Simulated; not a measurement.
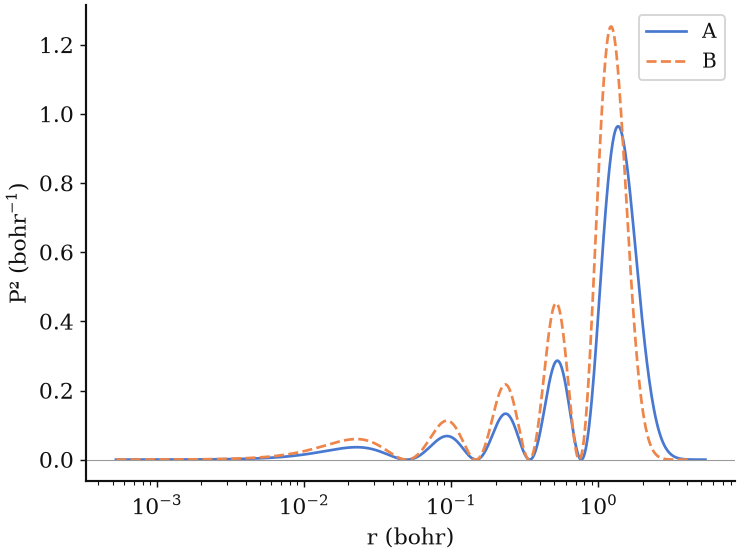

Two charge states of americium were computed: Am¹⁴⁺ in [Xe] 4f14 5d9 6s2 6p2 (5d3/2: 3, 5d5/2: 6, 6p1/2: 2); Am⁴⁺ in [Xe] 4f14 5d10 5f6 6s1 6p6 (5f5/2: 6). All numbers are computed, not measured: Dirac Kohn-Sham, relativistic LDA (MacDonald-Vosko exchange, VWN5 correlation), spin-unpolarised, spherical densities, finite nucleus (the in-house radial solver).

The plot shows P² of the 6p1/2 orbital in both runs (large components where relativistic).

Question: Assign A and B.

Answer: A is Am⁴⁺ in [Xe] 4f14 5d10 5f6 6s1 6p6 (5f5/2: 6) (⟨r⟩ = 1.50 bohr, eigenvalue −70.9 eV); B is Am¹⁴⁺ in [Xe] 4f14 5d9 6s2 6p2 (5d3/2: 3, 5d5/2: 6, 6p1/2: 2) (⟨r⟩ = 1.25 bohr, eigenvalue −239.1 eV). Fewer electrons screen less, so the orbital shrinks.

Timing: of two timed runs behind this, the shorter took 0.18 s of wall time and the longer 0.21 s, on one thread (processor not recorded).
